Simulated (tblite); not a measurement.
## Run report: C2H6BGaO, relaxed scan

- system: C2H6BGaO, SMILES B[O][GaH][CH]=C
- method: GFN2-xTB relaxed scan under a harmonic restraint, gas phase (tblite 0.8.0)

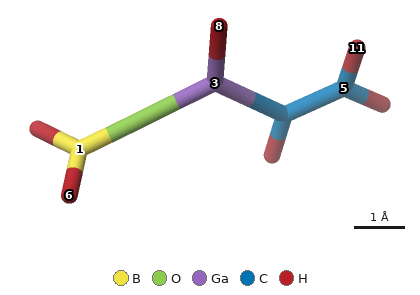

**Figure 1.** The structure as given in the input (stick view, seen at a tilt; atoms are numbered from 1 in the order of the input). Sticks mark near contacts. Bond lengths as drawn: B–H 1.18 Å, B–O 1.33 Å, C–C 1.33 Å, C–Ga 2.01 Å, C–H 1.08 to 1.09 Å, Ga–H 1.56 Å and Ga–O 1.74 Å.

Input file
```
{"job": {"xc": "GFN2-xTB", "basis": "xTB", "coordinate": [["t", [5, 0, 1, 2], 0.5], ["t", [6, 0, 1, 2], 0.5]], "kind": "drive"}, "charge": 0, "multiplicity": 1}
B      2.794017     0.936713     0.258008
O      1.584754     0.427182     0.473609
Ga     0.011372    -0.241354     0.775975
C     -1.294403    -0.328123    -0.752587
C     -2.512212    -0.826589    -0.595008
H      2.978222     2.093737     0.403815
H      3.676351     0.230813    -0.084195
H     -0.180202    -0.702674     2.257547
H     -0.973544     0.048790    -1.723596
H     -3.231468    -0.883525    -1.401545
H     -2.847461    -1.205326     0.362015
```

The first line tells a small driver script what to run in tblite; the rest is the geometry in Å.

Run as:
```bash
OMP_NUM_THREADS=1 python <driver script> task.json out
```

Log
```
point  coordinate     E/eV
  0     15.300     -376.99582
  1     31.400     -377.00017
  2     45.100     -376.93328
  3     60.400     -376.99731
  4     75.200     -377.00285
  5     90.200     -377.00168
  6    105.300     -377.00228
  7    120.100     -377.00133
  8    135.400     -376.99944
  9    150.300     -377.00326
 10    165.500     -377.00076
 11    180.300     -377.00100
```

Key numbers

```json
{"quantity": "outcome", "value": "converged"}
{"quantity": "hardware", "value": "1 CPU thread, shared host"}
{"quantity": "wall time", "value": "11 s"}
{"quantity": "peak memory", "value": "0.19 GiB"}
```

Hardware used: one thread of Intel Xeon at 2.5 GHz. The machine was shared with other jobs.
